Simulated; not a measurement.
# Which metal contacts F-CC-F chair? The Schottky-Mott estimate

If a metal and one layer of F-CC-F chair lined up by their vacuum levels alone, the barrier for electrons would be the work function less the affinity, and that for holes the ionisation energy less the work function. What does that give for common contact metals?

Set-up. Plane waves with PAW datasets (the program's set soft_2), PBE. Layers: cell and atoms relaxed with a dispersion term, band edges read against the vacuum level. Here the gap is 3.20 eV, the ionisation energy 7.69 eV and the affinity 4.49 eV. Metals: relaxed slabs of 7 layers at the tabulated experimental lattice constant, Fermi-Dirac smearing of 0.1 eV, Ni with spin. Labels allow 0.1 eV either way.

What came out:

```tsv
metal	work function (eV)	barrier for electrons (eV)	barrier for holes (eV)	by the rule
Sc(0001)	3.59	−0.90	4.10	no barrier for electrons
Al(111)	4.03	−0.46	3.66	no barrier for electrons
Hf(0001)	4.33	−0.16	3.36	no barrier for electrons
Ti(0001)	4.37	−0.12	3.32	no barrier for electrons
Ag(111)	4.49	0.00	3.20	at the conduction edge
Mo(110)	4.56	0.07	3.13	at the conduction edge
Cu(111)	4.82	0.33	2.87	favours electrons
W(110)	4.84	0.35	2.85	favours electrons
Ru(0001)	5.01	0.52	2.68	favours electrons
Ni(111)	5.06	0.57	2.63	favours electrons
Pd(111)	5.24	0.75	2.45	favours electrons
Au(111)	5.27	0.78	2.42	favours electrons
Pt(111)	5.71	1.22	1.98	favours electrons
```

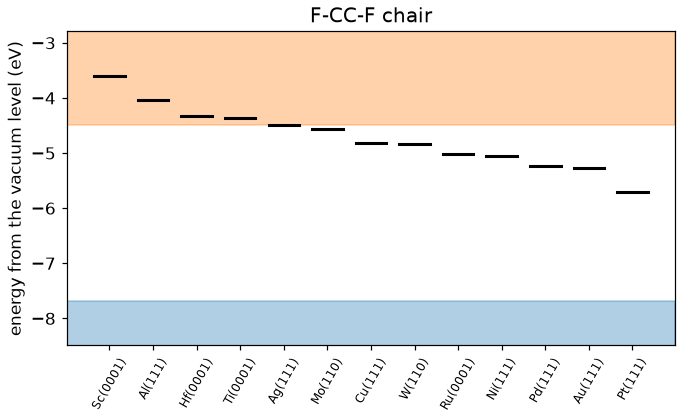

Fermi levels of the metals (black) against the layer's valence band (blue) and conduction band (orange).

What this shows: By the rule the Fermi level lies over the conduction edge for 5, inside the gap for 8 and under the valence edge for 0 of the 13 metals. The middle of the gap lies 6.09 eV under the vacuum level: metals with a smaller work function favour electrons, those with a larger one holes. Worked for Cu(111): 4.82 − 4.49 = 0.33 eV and 7.69 − 4.82 = 2.87 eV, which add up to the gap, 3.20 eV.

Caveats: This is the limit without any interaction. A real contact lowers the metal's work function by compressing its electron tail, moves charge and can pin the Fermi level, so barriers at bonded contacts depend far less on the metal; van der Waals contacts come nearer to the rule. The layer is built from a prototype, and its stability was not tested. PBE gaps usually lie under quasiparticle gaps, which makes the two barriers together too small, and a missing barrier can be an artefact of that. Spin-orbit coupling is left out. The table is a selection: not every member that was run is listed.

Measured cost of this study's runs, whether or not they are used above, on shared hosts:

| run | level | formula | atoms | k-mesh | cutoff | hardware | runs | wall time |
| --- | --- | --- | --- | --- | --- | --- | --- | --- |
| cell relaxation | PBE-D3(BJ) | CF | 4 | 18×18×1 | 420 eV | 2 threads of Arm Neoverse N1 | 1 | 58 s |
| SCF, bands and DOS | PBE-D3(BJ) | CF | 4 | 24×24×1 | 420 eV | 2 threads of Arm Neoverse N1 | 1 | 19 s |
| SCF and bands | PBE-D3(BJ) | CF | 4 | 24×24×1 | 420 eV | 2 threads of Arm Neoverse N1 | 2 | 21 s each |
| SCF | PBE | Sc | 7 | 14×14×1 | 420 eV to 1350 eV | 2 threads of Intel Xeon 6975P-C (Granite Rapids) | 3 | 40 s to 3.2 min each |
| SCF | LDA | Sc | 7 | 14×14×1 | 420 eV to 1061.2 eV | 2 threads of Intel Xeon 6975P-C (Granite Rapids) | 2 | 42 s to 3.1 min each |
| SCF | PBEsol | Sc | 7 | 14×14×1 | 420 eV | 2 threads of Intel Xeon 6975P-C (Granite Rapids) | 1 | 42 s |
| SCF | RPBE | Sc | 7 | 14×14×1 | 420 eV | 2 threads of Intel Xeon 6975P-C (Granite Rapids) | 1 | 43 s |
| SCF | r2SCAN | Sc | 7 | 14×14×1 | 500 eV | 2 threads of Intel Xeon 6975P-C (Granite Rapids) | 1 | 67 s |
| relaxation of atoms | PBE | Sc | 7 | 14×14×1 | 420 eV | 2 threads of Intel Xeon 6975P-C (Granite Rapids) | 1 | 50 s |
| SCF | PBE | Al | 7 | 16×16×1 | 420 eV to 570 eV | 2 threads of Arm Neoverse V2 | 3 | 8.6 to 12 s each |
| SCF | LDA | Al | 7 | 16×16×1 | 420 eV to 598.7 eV | 2 threads of Arm Neoverse V2 | 2 | 8.1 to 12 s each |
| SCF | PBEsol | Al | 7 | 16×16×1 | 420 eV | 2 threads of Arm Neoverse V2 | 1 | 7.6 s |
| SCF | RPBE | Al | 7 | 16×16×1 | 420 eV | 2 threads of Arm Neoverse V2 | 1 | 7.6 s |
| SCF | r2SCAN | Al | 7 | 16×16×1 | 500 eV | 2 threads of Arm Neoverse V2 | 1 | 16 s |
| relaxation of atoms | PBE | Al | 7 | 16×16×1 | 420 eV | 2 threads of Arm Neoverse V2 | 1 | 13 s |
| SCF | PBE | Hf | 7 | 15×15×1 | 420 eV to 1230 eV | 4 threads of Intel Xeon 6975P-C (Granite Rapids) | 3 | 51 s to 2.9 min each |
| SCF | LDA | Hf | 7 | 15×15×1 | 420 eV to 789.1 eV | 4 threads of Intel Xeon 6975P-C (Granite Rapids) | 2 | 45 to 48 s each |
| SCF | PBEsol | Hf | 7 | 15×15×1 | 420 eV | 4 threads of Intel Xeon 6975P-C (Granite Rapids) | 1 | 49 s |
| SCF | RPBE | Hf | 7 | 15×15×1 | 420 eV | 4 threads of Intel Xeon 6975P-C (Granite Rapids) | 1 | 49 s |
| SCF | r2SCAN | Hf | 7 | 15×15×1 | 500 eV | 4 threads of Intel Xeon 6975P-C (Granite Rapids) | 1 | 85 s |
| relaxation of atoms | PBE | Hf | 7 | 15×15×1 | 420 eV | 4 threads of Intel Xeon 6975P-C (Granite Rapids) | 1 | 2.8 min |
| SCF | PBE, spin-orbit | Hf | 7 | 15×15×1 | 420 eV | 4 threads of Intel Xeon 6975P-C (Granite Rapids) | 1 | 5.3 min |
| SCF | PBE | Ti | 7 | 16×16×1 | 420 eV to 1230 eV | 2 threads of Arm Neoverse N1 | 3 | 63 s to 7.6 min each |
| SCF | LDA | Ti | 7 | 16×16×1 | 420 eV to 1142.9 eV | 2 threads of Arm Neoverse N1 | 2 | 63 s to 6.5 min each |
| SCF | PBEsol | Ti | 7 | 16×16×1 | 420 eV | 2 threads of Arm Neoverse N1 | 1 | 62 s |
| SCF | RPBE | Ti | 7 | 16×16×1 | 420 eV | 2 threads of Arm Neoverse N1 | 1 | 60 s |
| SCF | r2SCAN | Ti | 7 | 16×16×1 | 500 eV | 2 threads of Arm Neoverse N1 | 1 | 2.1 min |
| relaxation of atoms | PBE | Ti | 7 | 16×16×1 | 420 eV | 2 threads of Arm Neoverse N1 | 1 | 3.1 min |
| SCF | PBE | various | 7 | 16×16×1 to 18×18×1 | 420 eV to 1800 eV | 4 threads of Arm Neoverse N1 | 24 | 37 s to 23 min each |
| SCF | LDA | various | 7 | 16×16×1 to 18×18×1 | 420 eV to 1251.7 eV | 4 threads of Arm Neoverse N1 | 16 | 36 s to 5.9 min each |
| SCF | PBEsol | various | 7 | 16×16×1 to 18×18×1 | 420 eV | 4 threads of Arm Neoverse N1 | 8 | 37 s to 1.7 min each |
| SCF | RPBE | various | 7 | 16×16×1 to 18×18×1 | 420 eV | 4 threads of Arm Neoverse N1 | 8 | 36 s to 1.7 min each |
| SCF | r2SCAN | various | 7 | 16×16×1 to 18×18×1 | 500 eV | 4 threads of Arm Neoverse N1 | 8 | 73 s to 3.1 min each |
| relaxation of atoms | PBE | various | 7 | 16×16×1 to 18×18×1 | 420 eV | 4 threads of Arm Neoverse N1 | 8 | 82 s to 4.4 min each |
| SCF | PBE, spin-orbit | various | 7 | 16×16×1 to 17×17×1 | 420 eV | 4 threads of Arm Neoverse N1 | 7 | 4.8 to 13 min each |
| SCF | PBE, spin-polarised | Ni | 7 | 19×19×1 | 420 eV to 1400 eV | 4 threads of Arm Neoverse N1 | 2 | 2.9 to 15 min each |
| SCF | LDA, spin-polarised | Ni | 7 | 19×19×1 | 420 eV to 1333.4 eV | 4 threads of Arm Neoverse N1 | 2 | 3.7 to 14 min each |
| SCF | PBEsol, spin-polarised | Ni | 7 | 19×19×1 | 420 eV | 4 threads of Arm Neoverse N1 | 1 | 2.9 min |
| SCF | RPBE, spin-polarised | Ni | 7 | 19×19×1 | 420 eV | 4 threads of Arm Neoverse N1 | 1 | 2.8 min |
| SCF | r2SCAN, spin-polarised | Ni | 7 | 19×19×1 | 500 eV | 4 threads of Arm Neoverse N1 | 1 | 34 min |
| relaxation of atoms | PBE, spin-polarised | Ni | 7 | 19×19×1 | 420 eV | 4 threads of Arm Neoverse N1 | 1 | 4.9 min |

[Logs are printed without paths, hosts, clocks, repeated set-up lines and the standing remarks that a program may print on its own settings, such as how far it seeks lower states.]
